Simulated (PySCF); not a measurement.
Input file:

```
{"job": {"kind": "epr", "basis": "pcH-1"}, "charge": 0, "multiplicity": 2}
Si     2.225290     0.921972     1.263568
S      0.222533     0.194935     1.429922
C     -0.429239     0.574781    -0.350005
C     -1.865994     0.547515    -0.406206
S     -2.623136    -0.956372    -0.697105
C     -1.064021    -1.861093    -0.993514
S      0.198646    -0.674803    -1.504485
H      2.761314     0.718644     2.595258
H      2.898314     0.147127     0.230096
H      2.124987     2.326984     0.880848
H      0.004921     1.540397    -0.593868
H     -2.478610     1.350457    -0.047559
H     -0.764946    -2.328361    -0.055405
H     -1.210737    -2.602219    -1.773712
```

Command:

```sh
OMP_NUM_THREADS=1 python probes_run.py task.json out
```

Geometry: GFN2-xTB.

Level of theory: UKS B3LYP, pcH-1 on C H S Si, non-relativistic, mean-field spin-orbit, GIAO (PySCF).

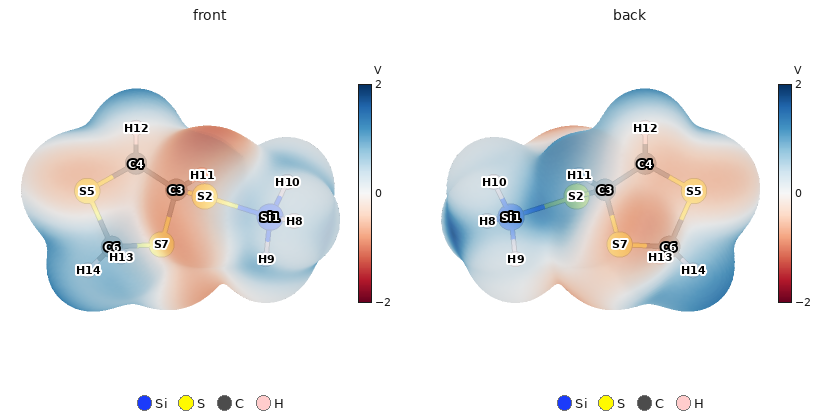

C3H7S3Si (doublet). The electrostatic potential painted on the density surface at 0.002 e/bohr³, seen from the front and from behind; red is negative and blue positive.

### Describe the electrostatic potential map.

The most negative region (about −1.0 V) lies over S2, the most positive (about +1.6 V) over Si1.

Cost: the PySCF run behind this (14 atoms in its input) took 1.9 min of wall time on one thread of Arm Neoverse V1, with a peak memory of 1 GiB. The host was shared, so the time is rough.
